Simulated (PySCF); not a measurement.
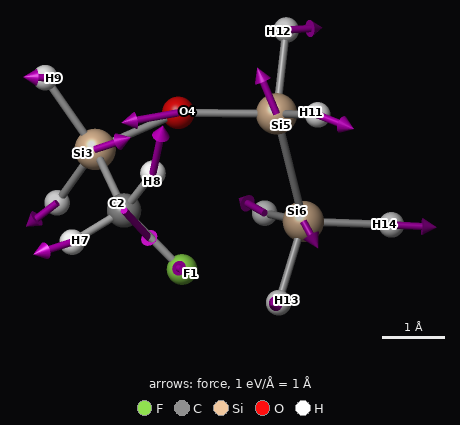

Starting geometry of CH$_{9}$FOSi$_{3}$ with the computed forces as purple arrows. The picture is a ball-and-stick view, seen from a free direction.

The start comes from GFN2-xTB. Its atoms were then displaced at random by about 0.01 Å.

All numbers below come from PBE0-D3(BJ)/def2-SVP geometry optimisation, gas phase in PySCF. 

### What follows when this structure is relaxed?

It isn't relaxed: the largest force vector, on the C atom, is 1.30 eV/Å. The final displacements have little in common with the starting forces (cosine between the two patterns 0.13). The largest move after the best rigid fit is that of an H atom, 0.43 Å. By element the largest moves are H 0.43 Å, F 0.41 Å, O 0.38 Å, Si 0.24 Å, C 0.19 Å. Some distances before and after: Si–Si 2.299 → 2.349 Å, O–Si 1.635 → 1.672 Å, H–Si 1.461 → 1.497 Å, C–H 1.074 → 1.105 Å. Among the angles between lasting bonds that change: Si–O–Si 152.6° → 138.1°, O–Si–H 99.4° → 107.3°, Si–Si–H 117.1° → 109.9°. Among other motions, groups turn about O–Si by about 30°, O–Si by about 30°. Over 15 geometry steps the energy falls by 0.311 eV.

The PBE0-D3(BJ)/def2-SVP geometry optimisation behind this (15 atoms in its input) needed 2.2 min on one thread of Arm Neoverse V1, with a peak memory of 0.64 GiB. The host was shared with other jobs, which can slow a run.
